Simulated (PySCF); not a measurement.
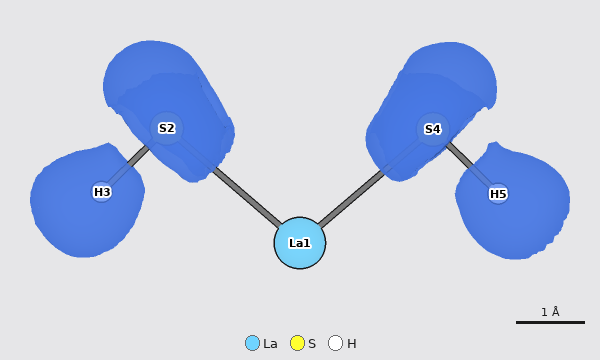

Figure 1: H2LaS2 (charge +1). Isosurface of the electron localisation function at 0.85 (blue), seen across its widest extent. Core shells and regions of very low density are left out.

Core potentials replace the inner electrons of La.

Computed with RKS PBE0, La def2-SVP with ECP46, S def2-SVP, H def2-SVP; non-relativistic Hamiltonian with scalar-relativistic core potentials where named; density fitting (PySCF 2.14.0).

```xyz
5

La    0.0000    0.0000   -0.8237
S     1.9780   -0.1137    0.8737
H     2.9457   -0.2082   -0.0756
S    -1.9780    0.1137    0.8737
H    -2.9457    0.2082   -0.0756
```

> Identify the bonds, lone pairs and shells in this picture.

The ELF exceeds this value in two regions around hydrogen nuclei and two regions wrapped around S (the valence shell of each).

Values along some short contacts:
La–S (2.61 Å): the ELF peaks at about 0.85 in the valence shell of S, 0.9 Å from its nucleus, and is about 0.40 at the midpoint; a closed-shell, largely ionic contact. S–H (1.36 Å): the ELF climbs to about 1 towards the hydrogen, as it does in any bond to H.

Cost: the PySCF run behind this (5 atoms in its input) took 3.3 s of wall time on 2 threads of AMD EPYC 9R45 (Zen 5). The host was shared with other jobs, which can slow a run.
